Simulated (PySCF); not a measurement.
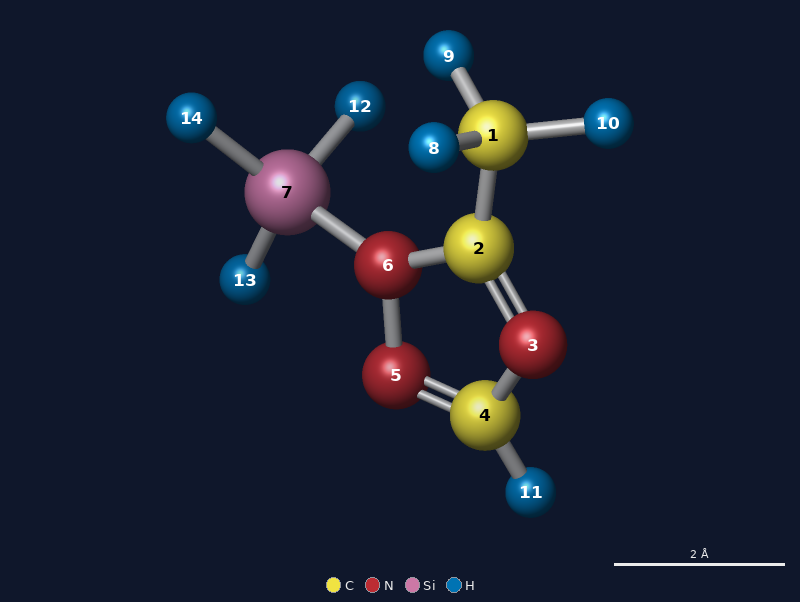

Atoms carry their numbers in the input. Geometry: a distorted geometry made from a computed GFN2-xTB structure, not a minimum.

Which atoms are bonded, and how long are the bonds?

```json
{"bond": "C1–C2", "length (Å)": "1.487", "order": "single"}
{"bond": "C1–H8", "length (Å)": "1.314", "order": "single"}
{"bond": "C1–H9", "length (Å)": "1.305", "order": "single"}
{"bond": "C1–H10", "length (Å)": "1.367", "order": "single"}
{"bond": "C2–N3", "length (Å)": "1.314", "order": "aromatic"}
{"bond": "C2–N6", "length (Å)": "1.401", "order": "aromatic"}
{"bond": "N3–C4", "length (Å)": "1.367", "order": "aromatic"}
{"bond": "C4–N5", "length (Å)": "1.286", "order": "aromatic"}
{"bond": "C4–H11", "length (Å)": "1.163", "order": "single"}
{"bond": "N5–N6", "length (Å)": "1.400", "order": "aromatic"}
{"bond": "N6–Si7", "length (Å)": "1.711", "order": "single"}
{"bond": "Si7–H12", "length (Å)": "1.629", "order": "single"}
{"bond": "Si7–H13", "length (Å)": "1.484", "order": "single"}
{"bond": "Si7–H14", "length (Å)": "1.596", "order": "single"}
```

Time and hardware: the PBE0/pcSseg-1 NMR shielding run behind this (14 atoms in its input) took 59 s of wall time on one thread (processor not recorded).
